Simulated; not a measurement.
# C$_{2}$H$_{4}$OSi: what the fields show

```xyz
8

O    -0.3603    0.5723    2.1599
C    -0.2426    0.2601    1.0173
C     0.5816    0.6830   -0.1641
Si   -0.4362   -0.8882   -0.4622
H     1.6620    0.7284   -0.0340
H     0.1870    1.5676   -0.6683
H    -1.5509   -0.7809   -1.4312
H     0.2514   -2.1996   -0.4732
```

Geometry: PBE0-D4/def2-TZVP.

These are results of RKS PBE0-D4/def2-TZVPP, not measurements.

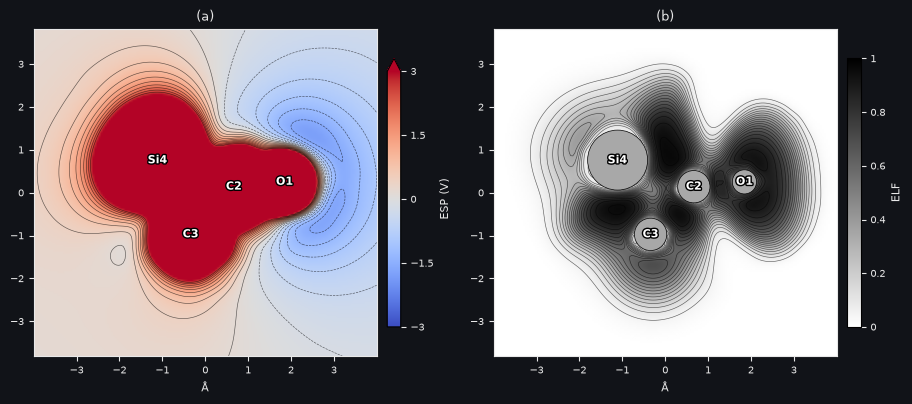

Figure 1. (a) electrostatic potential; (b) ELF on the plane of atoms C2, C3 and Si4. Grey discs cover the atomic cores in the ELF map.

### Describe what can be read from this map.

The section cuts through O, C and Si sites. C–O (1.19 Å): the ELF peaks at about 0.85 between the atoms; a multiple bond. C–C (1.50 Å): the ELF peaks at about 0.95 between the atoms; a shared electron pair. C–Si (1.88 Å): the ELF peaks at about 0.85 between the atoms: localised, covalent bonding. The ELF also peaks beside O1, away from the bonds: lone-pair regions. In this plane, outside the dense part of the molecule, the potential is most negative (−1.8 V) near O1.

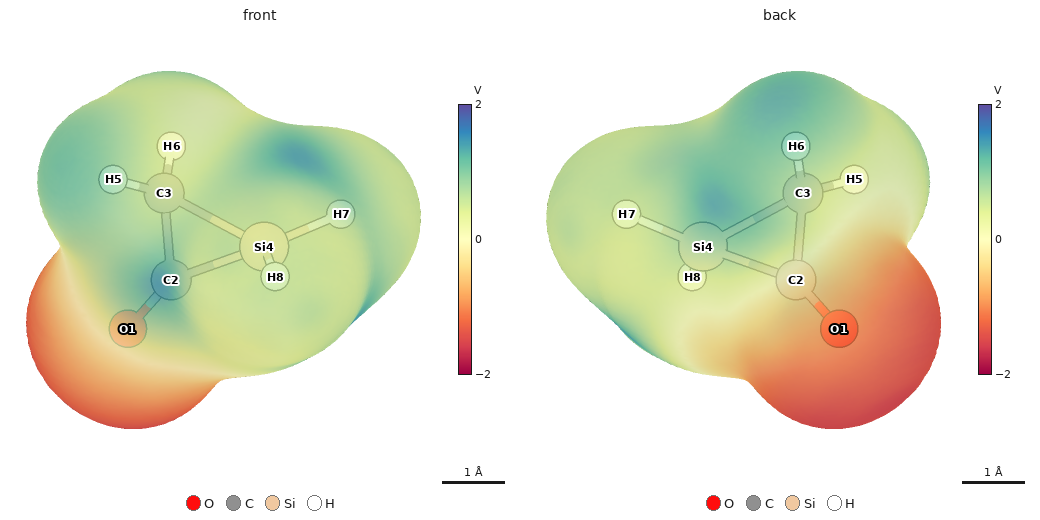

Figure 2. The electrostatic potential painted on the density surface at 0.002 e/bohr³, seen from the front and from behind; the colour scale runs from red (negative) to blue (positive).

### Where is the surface potential most negative and most positive?

The most negative region (about −1.5 V, or −35 kcal/mol for a unit charge) lies over O1, the most positive (about +1.4 V, or +32 kcal/mol for a unit charge) over Si4. O1 is a likely acceptor of a hydrogen bond.

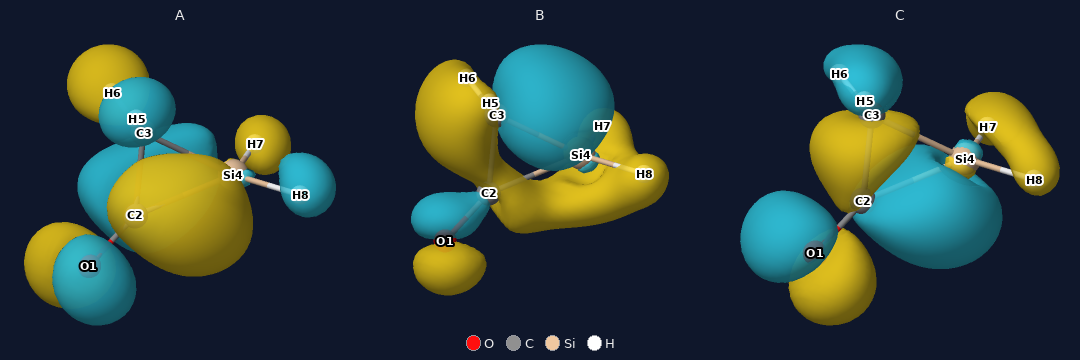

Figure 3. Three frontier orbitals at ±0.1 Å⁻³ᐟ² (yellow and cyan are the two phases), in no order.

### Order the three orbitals by energy and name them.

B is the HOMO−1 (−8.55 eV). By Hirshfeld shares it lies mainly on C3 (about 40 %), Si4 (about 30 %), C2 (about 10 %) and O1 (about 10 %). C is the HOMO (−6.46 eV). Its weight (Hirshfeld) is mainly on O1 (about 35 %), Si4 (about 25 %), C2 (about 20 %) and C3 (about 10 %). A is the LUMO (−1.67 eV). By Hirshfeld shares it lies mainly on C2 (about 35 %), O1 (about 25 %), Si4 (about 15 %) and C3 (about 10 %); π-antibonding (π*) across C2–O1.

### What is the HOMO–LUMO gap?

4.79 eV between the orbital energies.

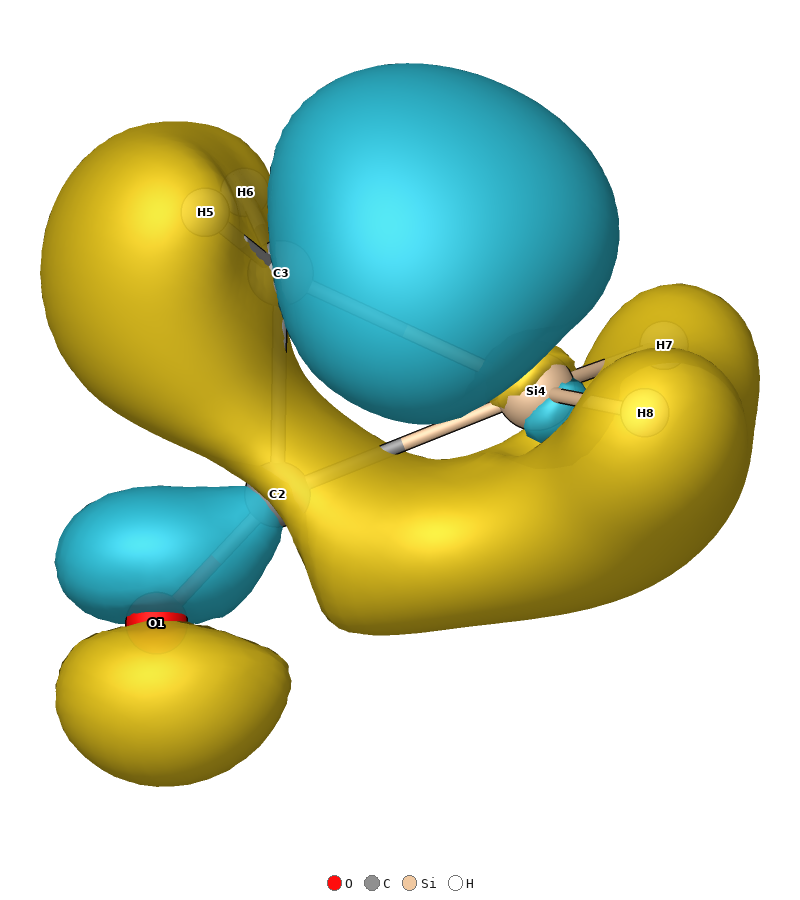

Figure 4. The HOMO−1 at ±0.08 Å⁻³ᐟ² (yellow and cyan are the two phases), seen across its widest extent.

### What is the character of this orbital?

By Hirshfeld shares it lies mainly on C3 (about 40 %), Si4 (about 30 %), C2 (about 10 %) and O1 (about 10 %). Its energy is −8.55 eV.

The PBE0-D4/def2-TZVPP single point behind this (8 atoms in its input) needed 2.9 s of wall time on 2 threads of Arm Neoverse V1. Command: `dft run in.yaml --threads 2 --pin off --events-out ev --progress --plain --max-ram 4352MiB`. The host was shared, so the time is rough. The program was a development build.
